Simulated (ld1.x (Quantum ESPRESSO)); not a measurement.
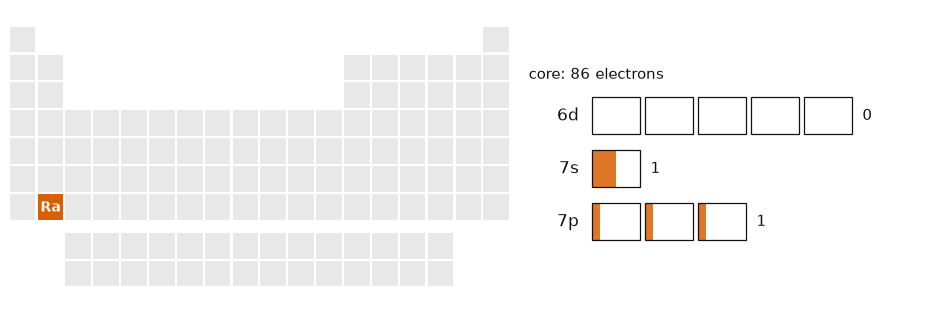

Left, the place of radium in the periodic table; right, the valence shells of the reference configuration: a box for each of the 2l + 1 orbitals, shaded by the share of the shell that is filled, with the electron count at the right.

## Pseudopotential generation for Ra (part 1 of 2)

Radium (Ra, Z = 88), core [Rn], reference valence 6d0 7s1 7p1, valence charge 2. Computed at this level: TM potential, LDA (PZ), scalar-relativistic, made with ld1.x (Quantum ESPRESSO) 7.5.

### The input
```
 &input
   title='Ra', zed=88., rel=1, dft='PZ', iswitch=3,
   config='[Rn] 6d0 7s1 7p1',
   nld=3, rlderiv=4.55, eminld=-2.0, emaxld=5.0, deld=0.02
 /
 &inputp
   pseudotype=2, tm=.true., lloc=1,
   nlcc=.false.,
   file_pseudopw='Ra.UPF', file_wfcaegen='ae.wfc', file_wfcncgen='nc.wfc', file_beta='beta', file_chi='chi'
 /
3
7S  1  0   1.00   0.00  4.05  4.05  0.0
6D  3  2   0.00   0.00  3.20  3.20  0.0
7P  2  1   1.00   0.00  4.20  4.20  0.0
 &test
   configts(1)='6d0 7s1 7p1'
 /
```

### Input of the test run
```
 &input
   title='Ra', zed=88., rel=1, dft='PZ', iswitch=2,
   config='[Rn] 6d0 7s1 7p1'
 /
 &test
   file_pseudo='Ra.UPF', nconf=10,
   configts(1)='6d0 7s1 7p1',
   configts(2)='6d0 7s2 7p0',
   configts(3)='6d0 7s1 7p0',
   configts(4)='6d0 7s1.5 7p0',
   configts(5)='6d0 7s0 7p1',
   configts(6)='6d1 7s0 7p0',
   configts(7)='6d0 7s0 7p2',
   configts(8)='6d0.5 7s1.5 7p0',
   configts(9)='6d0 7s1 7p1', lsdts(9)=1,
   configts(10)='6d0 7s1 7p0', lsdts(10)=1
 /
```

Launched with:
```bash
ld1.x < Ra.in > Ra.out
```

### Log
```
     Program LD1 v.7.5
     --------------------------- All-electron run ----------------------------

     Ra
     scalar relativistic calculation

     atomic number is 88.00
     dft =PZ   lsd =0 sic =0 latt =0  beta=0.20 tr2=1.0E-14
     Exchange-correlation= PZ
                           (   1   1   0   0   0   0   0)
     mesh =1287 r(mesh) =  99.25211 a.u. xmin = -7.00 dx = 0.01250
     1 Ry =  13.60569312 eV, c = 137.03599908

     n l     nl                  e(Ry)          e(Ha)          e(eV)
     1 0     1S 1( 2.00)     -7656.1053     -3828.0526   -104166.6187
     2 0     2S 1( 2.00)     -1407.1918      -703.5959    -19145.8197
     2 1     2P 1( 6.00)     -1185.5974      -592.7987    -16130.8742
     3 0     3S 1( 2.00)      -349.1111      -174.5556     -4749.8986
     3 1     3P 1( 6.00)      -286.8975      -143.4488     -3903.4394
     4 0     4S 1( 2.00)       -85.6650       -42.8325     -1165.5313
     4 1     4P 1( 6.00)       -65.3146       -32.6573      -888.6505
     3 2     3D 1(10.00)      -229.2629      -114.6314     -3119.2803
     5 0     5S 1( 2.00)       -17.9315        -8.9657      -243.9701
     5 1     5P 1( 6.00)       -11.8344        -5.9172      -161.0157
     4 2     4D 1(10.00)       -43.6202       -21.8101      -593.4830
     6 0     6S 1( 2.00)        -2.6881        -1.3440       -36.5730
     5 2     5D 1(10.00)        -5.1933        -2.5967       -70.6588
     4 3     4F 1(14.00)       -20.1550       -10.0775      -274.2222
     6 1     6P 1( 6.00)        -1.3260        -0.6630       -18.0417
     6 2     6D 1( 0.00)        -0.1735        -0.0868        -2.3608
     7 0     7S 1( 1.00)        -0.3089        -0.1544        -4.2023
     7 1     7P 1( 1.00)        -0.1223        -0.0612        -1.6645

     final scf error:  3.9E-15 reached in  29 iterations

     Etot =  -49922.896584 Ry,  -24961.448292 Ha, -679235.610739 eV

     Ekin =   57747.234808 Ry,   28873.617404 Ha,  785691.155500 eV
     Encl = -125617.182778 Ry,  -62808.591389 Ha,-1709108.839859 eV
     Eh   =   18794.125678 Ry,    9397.062839 Ha,  255707.106488 eV
     Exc  =    -847.074292 Ry,    -423.537146 Ha,  -11525.032868 eV

     normalization and overlap integrals

     s(1S/1S) =  1.000000  <r> =   0.0146  <r2> =    0.0003  r(max) =   0.0087
     s(2S/2S) =  1.000000  <r> =   0.0612  <r2> =    0.0045  r(max) =   0.0516
     s(2P/2P) =  1.000000  <r> =   0.0564  <r2> =    0.0039  r(max) =   0.0438
     s(3S/3S) =  1.000000  <r> =   0.1579  <r2> =    0.0285  r(max) =   0.1455
     s(3P/3P) =  1.000000  <r> =   0.1612  <r2> =    0.0301  r(max) =   0.1474
     s(4S/4S) =  1.000000  <r> =   0.3440  <r2> =    0.1335  r(max) =   0.3239
     s(4P/4P) =  1.000000  <r> =   0.3690  <r2> =    0.1546  r(max) =   0.3448
     s(3D/3D) =  1.000000  <r> =   0.1463  <r2> =    0.0250  r(max) =   0.1207
     s(5S/5S) =  1.000000  <r> =   0.7309  <r2> =    0.5974  r(max) =   0.6857
     s(5P/5P) =  1.000000  <r> =   0.8254  <r2> =    0.7653  r(max) =   0.7673
     s(4D/4D) =  1.000000  <r> =   0.3845  <r2> =    0.1702  r(max) =   0.3491
     s(6S/6S) =  1.000000  <r> =   1.6695  <r2> =    3.1182  r(max) =   1.5071
     s(5D/5D) =  1.000000  <r> =   0.9962  <r2> =    1.1308  r(max) =   0.8804
     s(4F/4F) =  1.000000  <r> =   0.3877  <r2> =    0.1772  r(max) =   0.3081
     s(6P/6P) =  1.000000  <r> =   2.0874  <r2> =    4.9180  r(max) =   1.8407
     s(6D/6D) =  1.000000  <r> =   3.9403  <r2> =   18.5822  r(max) =   2.9232
     s(7S/7S) =  1.000000  <r> =   4.5552  <r2> =   23.4210  r(max) =   3.9458
     s(7P/7P) =  1.000000  <r> =   6.5229  <r2> =   48.1535  r(max) =   5.5994

     ------------------------ End of All-electron run ------------------------

     --------------------- Generating NC pseudopotential ---------------------

      Generating local pot.: lloc=1, matching radius rcloc =   4.2000

      Wfc   7S  rcut= 4.046  Using Troullier-Martins method

      Wfc   6D  rcut= 3.231  Using Troullier-Martins method

     ------------------- End of pseudopotential generation -------------------

     --------------------------- All-electron run ----------------------------

     Ra
     scalar relativistic calculation

     atomic number is 88.00
     dft =PZ   lsd =0 sic =0 latt =0  beta=0.20 tr2=1.0E-14
     Exchange-correlation= PZ
                           (   1   1   0   0   0   0   0)
     mesh =1287 r(mesh) =  99.25211 a.u. xmin = -7.00 dx = 0.01250
     1 Ry =  13.60569312 eV, c = 137.03599908

     n l     nl                  e(Ry)          e(Ha)          e(eV)
     1 0     1S 1( 2.00)     -7656.1053     -3828.0526   -104166.6187
     2 0     2S 1( 2.00)     -1407.1918      -703.5959    -19145.8197
     2 1     2P 1( 6.00)     -1185.5974      -592.7987    -16130.8742
     3 0     3S 1( 2.00)      -349.1111      -174.5556     -4749.8986
     3 1     3P 1( 6.00)      -286.8975      -143.4488     -3903.4394
     4 0     4S 1( 2.00)       -85.6650       -42.8325     -1165.5313
     4 1     4P 1( 6.00)       -65.3146       -32.6573      -888.6505
     3 2     3D 1(10.00)      -229.2629      -114.6314     -3119.2803
     5 0     5S 1( 2.00)       -17.9315        -8.9657      -243.9701
     5 1     5P 1( 6.00)       -11.8344        -5.9172      -161.0157
     4 2     4D 1(10.00)       -43.6202       -21.8101      -593.4830
     6 0     6S 1( 2.00)        -2.6881        -1.3440       -36.5730
     5 2     5D 1(10.00)        -5.1933        -2.5967       -70.6588
     4 3     4F 1(14.00)       -20.1550       -10.0775      -274.2222
     6 1     6P 1( 6.00)        -1.3260        -0.6630       -18.0417
     6 2     6D 1( 0.00)        -0.1735        -0.0868        -2.3608
     7 0     7S 1( 1.00)        -0.3089        -0.1544        -4.2023
     7 1     7P 1( 1.00)        -0.1223        -0.0612        -1.6645

     final scf error:  3.9E-15 reached in  29 iterations

     Etot =  -49922.896584 Ry,  -24961.448292 Ha, -679235.610739 eV

     Ekin =   57747.234808 Ry,   28873.617404 Ha,  785691.155500 eV
     Encl = -125617.182778 Ry,  -62808.591389 Ha,-1709108.839859 eV
     Eh   =   18794.125678 Ry,    9397.062839 Ha,  255707.106488 eV
     Exc  =    -847.074292 Ry,    -423.537146 Ha,  -11525.032868 eV

     normalization and overlap integrals

     s(1S/1S) =  1.000000  <r> =   0.0146  <r2> =    0.0003  r(max) =   0.0087
     s(2S/2S) =  1.000000  <r> =   0.0612  <r2> =    0.0045  r(max) =   0.0516
     s(2P/2P) =  1.000000  <r> =   0.0564  <r2> =    0.0039  r(max) =   0.0438
     s(3S/3S) =  1.000000  <r> =   0.1579  <r2> =    0.0285  r(max) =   0.1455
     s(3P/3P) =  1.000000  <r> =   0.1612  <r2> =    0.0301  r(max) =   0.1474
     s(4S/4S) =  1.000000  <r> =   0.3440  <r2> =    0.1335  r(max) =   0.3239
     s(4P/4P) =  1.000000  <r> =   0.3690  <r2> =    0.1546  r(max) =   0.3448
     s(3D/3D) =  1.000000  <r> =   0.1463  <r2> =    0.0250  r(max) =   0.1207
     s(5S/5S) =  1.000000  <r> =   0.7309  <r2> =    0.5974  r(max) =   0.6857
     s(5P/5P) =  1.000000  <r> =   0.8254  <r2> =    0.7653  r(max) =   0.7673
     s(4D/4D) =  1.000000  <r> =   0.3845  <r2> =    0.1702  r(max) =   0.3491
     s(6S/6S) =  1.000000  <r> =   1.6695  <r2> =    3.1182  r(max) =   1.5071
     s(5D/5D) =  1.000000  <r> =   0.9962  <r2> =    1.1308  r(max) =   0.8804
     s(4F/4F) =  1.000000  <r> =   0.3877  <r2> =    0.1772  r(max) =   0.3081
     s(6P/6P) =  1.000000  <r> =   2.0874  <r2> =    4.9180  r(max) =   1.8407
     s(6D/6D) =  1.000000  <r> =   3.9403  <r2> =   18.5822  r(max) =   2.9232
     s(7S/7S) =  1.000000  <r> =   4.5552  <r2> =   23.4210  r(max) =   3.9458
     s(7P/7P) =  1.000000  <r> =   6.5229  <r2> =   48.1535  r(max) =   5.5994

     ------------------------ End of All-electron run ------------------------

     Computing logarithmic derivative in   4.55594
     Computing logarithmic derivative in   4.55594
     Computing the partial wave expansion
     R is outside the sphere for l=    0 j= 0.00
       no projector for channel:   1
     R is outside the sphere for l=    2 j= 0.00

     ---------------------- Testing the pseudopotential ----------------------

     Ra
     scalar relativistic calculation

     atomic number is 88.00   valence charge is  2.00
     dft =PZ   lsd =0 sic =0 latt =0  beta=0.20 tr2=1.0E-14
     mesh =1287 r(mesh) =  99.25211 xmin = -7.00 dx = 0.01250

     n l     nl             e AE (Ry)        e PS (Ry)    De AE-PS (Ry)
     3 2     6D   1( 0.00)       -0.17351       -0.17351       -0.00000
     1 0     7S   1( 1.00)       -0.30886       -0.30886        0.00000
     2 1     7P   1( 1.00)       -0.12234       -0.12235        0.00001

     eps = 2.2E-15  iter =  9

     Etot =  -49922.896584 Ry,  -24961.448292 Ha, -679235.610739 eV
     Etotps =    -0.968844 Ry,      -0.484422 Ha,     -13.181789 eV

     Ekin =       0.285385 Ry,       0.142692 Ha,       3.882855 eV
     Encl =      -1.341968 Ry,      -0.670984 Ha,     -18.258404 eV
     Ehrt =       0.651173 Ry,       0.325586 Ha,       8.859657 eV
     Ecxc =      -0.379258 Ry,      -0.189629 Ha,      -5.160064 eV
     Epseu=      -0.184175 Ry,      -0.092088 Ha,      -2.505833 eV

     ---------------------- End of pseudopotential test ----------------------
```

### Output of the test run (extracts)
```
     ---------------------- Testing the pseudopotential ----------------------

     Ra
     scalar relativistic calculation

     atomic number is 88.00   valence charge is  2.00
     dft =PZ   lsd =0 sic =0 latt =0  beta=0.20 tr2=1.0E-14
     mesh =1287 r(mesh) =  99.25211 xmin = -7.00 dx = 0.01250

     n l     nl             e AE (Ry)        e PS (Ry)    De AE-PS (Ry)
     3 2     6D   1( 0.00)       -0.17351       -0.17351       -0.00000
     1 0     7S   1( 1.00)       -0.30886       -0.30886        0.00000
     2 1     7P   1( 1.00)       -0.12234       -0.12235        0.00001

     eps = 2.2E-15  iter =  9

     Etot =  -49922.896585 Ry,  -24961.448292 Ha, -679235.610741 eV
     Etotps =    -0.968844 Ry,      -0.484422 Ha,     -13.181789 eV

     Ekin =       0.285385 Ry,       0.142692 Ha,       3.882855 eV
     Encl =      -1.341968 Ry,      -0.670984 Ha,     -18.258404 eV
     Ehrt =       0.651173 Ry,       0.325586 Ha,       8.859657 eV
     Ecxc =      -0.379258 Ry,      -0.189629 Ha,      -5.160064 eV
     Epseu=      -0.184175 Ry,      -0.092088 Ha,      -2.505833 eV

     ---------------------- End of pseudopotential test ----------------------

     ---------------------- Testing the pseudopotential ----------------------

     Ra
     scalar relativistic calculation

     atomic number is 88.00   valence charge is  2.00
     dft =PZ   lsd =0 sic =0 latt =0  beta=0.20 tr2=1.0E-14
     mesh =1287 r(mesh) =  99.25211 xmin = -7.00 dx = 0.01250

     n l     nl             e AE (Ry)        e PS (Ry)    De AE-PS (Ry)
     3 2     6D   1( 0.00)       -0.10564       -0.11114        0.00550  !
     1 0     7S   1( 2.00)       -0.25173       -0.25422        0.00249
     2 1     7P   1( 0.00)       -0.07775       -0.07657       -0.00118

     eps = 1.8E-15  iter =  9

     Etot =  -49923.076262 Ry,  -24961.538131 Ha, -679238.055375 eV
     Etotps =    -1.150745 Ry,      -0.575373 Ha,     -15.656686 eV
     dEtot_ae =      -0.179677 Ry
     dEtot_ps =      -0.181902 Ry,   Delta E=       0.002224 Ry

     Ekin =       0.267151 Ry,       0.133576 Ha,       3.634776 eV
     Encl =      -1.403289 Ry,      -0.701644 Ha,     -19.092717 eV
     Ehrt =       0.777441 Ry,       0.388721 Ha,      10.577626 eV
     Ecxc =      -0.451319 Ry,      -0.225660 Ha,      -6.140511 eV
     Epseu=      -0.340729 Ry,      -0.170365 Ha,      -4.635860 eV

     ---------------------- End of pseudopotential test ----------------------

     ---------------------- Testing the pseudopotential ----------------------

     Ra
     scalar relativistic calculation

     atomic number is 88.00   valence charge is  2.00
     dft =PZ   lsd =0 sic =0 latt =0  beta=0.20 tr2=1.0E-14
     mesh =1287 r(mesh) =  99.25211 xmin = -7.00 dx = 0.01250

     n l     nl             e AE (Ry)        e PS (Ry)    De AE-PS (Ry)
     3 2     6D   1( 0.00)       -0.46534       -0.46235       -0.00299
     1 0     7S   1( 1.00)       -0.58504       -0.58319       -0.00186
     2 1     7P   1( 0.00)       -0.35143       -0.35057       -0.00085

     eps = 2.5E-16  iter =  7

     Etot =  -49922.661278 Ry,  -24961.330639 Ha, -679232.409227 eV
     Etotps =    -0.733895 Ry,      -0.366948 Ha,      -9.985157 eV
     dEtot_ae =       0.235307 Ry
     dEtot_ps =       0.234948 Ry,   Delta E=       0.000359 Ry

     Ekin =       0.174628 Ry,       0.087314 Ha,       2.375931 eV
     Encl =      -0.698679 Ry,      -0.349340 Ha,      -9.506012 eV
     Ehrt =       0.210301 Ry,       0.105151 Ha,       2.861298 eV
     Ecxc =      -0.199104 Ry,      -0.099552 Ha,      -2.708942 eV
     Epseu=      -0.221042 Ry,      -0.110521 Ha,      -3.007431 eV

     ---------------------- End of pseudopotential test ----------------------

     ---------------------- Testing the pseudopotential ----------------------

     Ra
     scalar relativistic calculation

     atomic number is 88.00   valence charge is  2.00
     dft =PZ   lsd =0 sic =0 latt =0  beta=0.20 tr2=1.0E-14
     mesh =1287 r(mesh) =  99.25211 xmin = -7.00 dx = 0.01250

     n l     nl             e AE (Ry)        e PS (Ry)    De AE-PS (Ry)
     3 2     6D   1( 0.00)       -0.27772       -0.28241        0.00470
     1 0     7S   1( 1.50)       -0.41339       -0.41590        0.00251
     2 1     7P   1( 0.00)       -0.20911       -0.20857       -0.00054

     eps = 6.6E-15  iter =  9

     Etot =  -49922.910517 Ry,  -24961.455258 Ha, -679235.800297 eV
     Etotps =    -0.983603 Ry,      -0.491802 Ha,     -13.382603 eV
     dEtot_ae =      -0.013932 Ry
     dEtot_ps =      -0.014760 Ry,   Delta E=       0.000827 Ry

     Ekin =       0.231490 Ry,       0.115745 Ha,       3.149585 eV
     Encl =      -1.053234 Ry,      -0.526617 Ha,     -14.329980 eV
     Ehrt =       0.457079 Ry,       0.228539 Ha,       6.218872 eV
     Ecxc =      -0.325091 Ry,      -0.162546 Ha,      -4.423091 eV
     Epseu=      -0.293847 Ry,      -0.146923 Ha,      -3.997990 eV

     ---------------------- End of pseudopotential test ----------------------

     ---------------------- Testing the pseudopotential ----------------------

     Ra
     scalar relativistic calculation

     atomic number is 88.00   valence charge is  2.00
     dft =PZ   lsd =0 sic =0 latt =0  beta=0.20 tr2=1.0E-14
     mesh =1287 r(mesh) =  99.25211 xmin = -7.00 dx = 0.01250

     n l     nl             e AE (Ry)        e PS (Ry)    De AE-PS (Ry)
     3 2     6D   1( 0.00)       -0.53016       -0.49328       -0.03688  !
     1 0     7S   1( 0.00)       -0.63767       -0.61133       -0.02634  !
     2 1     7P   1( 1.00)       -0.40143       -0.39408       -0.00736  !

     eps = 5.3E-16  iter = 14

     Etot =  -49922.427197 Ry,  -24961.213598 Ha, -679229.224391 eV
     Etotps =    -0.508232 Ry,      -0.254116 Ha,      -6.914847 eV
     dEtot_ae =       0.469388 Ry
     dEtot_ps =       0.460612 Ry,   Delta E=       0.008776 Ry

     Ekin =       0.201792 Ry,       0.100896 Ha,       2.745514 eV
     Encl =      -0.716267 Ry,      -0.358133 Ha,      -9.745309 eV
     Ehrt =       0.160295 Ry,       0.080148 Ha,       2.180929 eV
     Ecxc =      -0.154052 Ry,      -0.077026 Ha,      -2.095981 eV

     ---------------------- End of pseudopotential test ----------------------

     ---------------------- Testing the pseudopotential ----------------------

     Ra
     scalar relativistic calculation

     atomic number is 88.00   valence charge is  2.00
     dft =PZ   lsd =0 sic =0 latt =0  beta=0.20 tr2=1.0E-14
     mesh =1287 r(mesh) =  99.25211 xmin = -7.00 dx = 0.01250

     n l     nl             e AE (Ry)        e PS (Ry)    De AE-PS (Ry)
     3 2     6D   1( 1.00)       -0.42055       -0.43388        0.01333  !
     1 0     7S   1( 0.00)       -0.54770       -0.54329       -0.00441
     2 1     7P   1( 0.00)       -0.32363       -0.31771       -0.00592  !

     eps = 7.1E-16  iter =  7

     Etot =  -49922.537886 Ry,  -24961.268943 Ha, -679230.730396 eV
     Etotps =    -0.620475 Ry,      -0.310237 Ha,      -8.441991 eV
     dEtot_ae =       0.358699 Ry
     dEtot_ps =       0.348369 Ry,   Delta E=       0.010330 Ry

     Ekin =       0.974711 Ry,       0.487356 Ha,      13.261624 eV
     Encl =      -0.727802 Ry,      -0.363901 Ha,      -9.902251 eV
     Ehrt =       0.256191 Ry,       0.128096 Ha,       3.485662 eV
     Ecxc =      -0.232354 Ry,      -0.116177 Ha,      -3.161338 eV
     Epseu=      -0.891222 Ry,      -0.445611 Ha,     -12.125687 eV

     ---------------------- End of pseudopotential test ----------------------

     ---------------------- Testing the pseudopotential ----------------------

     Ra
     scalar relativistic calculation

     atomic number is 88.00   valence charge is  2.00
     dft =PZ   lsd =0 sic =0 latt =0  beta=0.20 tr2=1.0E-14
     mesh =1287 r(mesh) =  99.25211 xmin = -7.00 dx = 0.01250

     n l     nl             e AE (Ry)        e PS (Ry)    De AE-PS (Ry)
     3 2     6D   1( 0.00)       -0.23276       -0.21159       -0.02117  !
     1 0     7S   1( 0.00)       -0.35603       -0.34258       -0.01345  !
     2 1     7P   1( 2.00)       -0.15597       -0.15453       -0.00144

     eps = 1.0E-15  iter = 16

     Etot =  -49922.703143 Ry,  -24961.351571 Ha, -679232.978832 eV
     Etotps =    -0.780322 Ry,      -0.390161 Ha,     -10.616822 eV
     dEtot_ae =       0.193442 Ry
     dEtot_ps =       0.188522 Ry,   Delta E=       0.004920 Ry

     Ekin =       0.313535 Ry,       0.156767 Ha,       4.265856 eV
     Encl =      -1.325135 Ry,      -0.662568 Ha,     -18.029385 eV
     Ehrt =       0.573818 Ry,       0.286909 Ha,       7.807194 eV
     Ecxc =      -0.342540 Ry,      -0.171270 Ha,      -4.660487 eV

     ---------------------- End of pseudopotential test ----------------------

     ---------------------- Testing the pseudopotential ----------------------

     Ra
     scalar relativistic calculation

     atomic number is 88.00   valence charge is  2.00
     dft =PZ   lsd =0 sic =0 latt =0  beta=0.20 tr2=1.0E-14
     mesh =1287 r(mesh) =  99.25211 xmin = -7.00 dx = 0.01250

     n l     nl             e AE (Ry)        e PS (Ry)    De AE-PS (Ry)
     3 2     6D   1( 0.50)       -0.09740       -0.10549        0.00809  !
     1 0     7S   1( 1.50)       -0.24536       -0.24635        0.00099
     2 1     7P   1( 0.00)       -0.07630       -0.07356       -0.00275

     eps = 8.9E-15  iter = 14

     Etot =  -49923.002839 Ry,  -24961.501419 Ha, -679237.056401 eV
     Etotps =    -1.079847 Ry,      -0.539924 Ha,     -14.692068 eV
     dEtot_ae =      -0.106254 Ry
     dEtot_ps =      -0.111003 Ry,   Delta E=       0.004749 Ry

     Ekin =       0.585162 Ry,       0.292581 Ha,       7.961530 eV
     Encl =      -1.403920 Ry,      -0.701960 Ha,     -19.101304 eV
     Ehrt =       0.793577 Ry,       0.396788 Ha,      10.797159 eV
     Ecxc =      -0.454154 Ry,      -0.227077 Ha,      -6.179081 eV
     Epseu=      -0.600511 Ry,      -0.300256 Ha,      -8.170372 eV

     ---------------------- End of pseudopotential test ----------------------
```

(Continued in part 2.) Outcome of the run: generated, with a ghost state.

Run time: the run behind this took 2.9 s of wall time on one thread (processor not recorded).
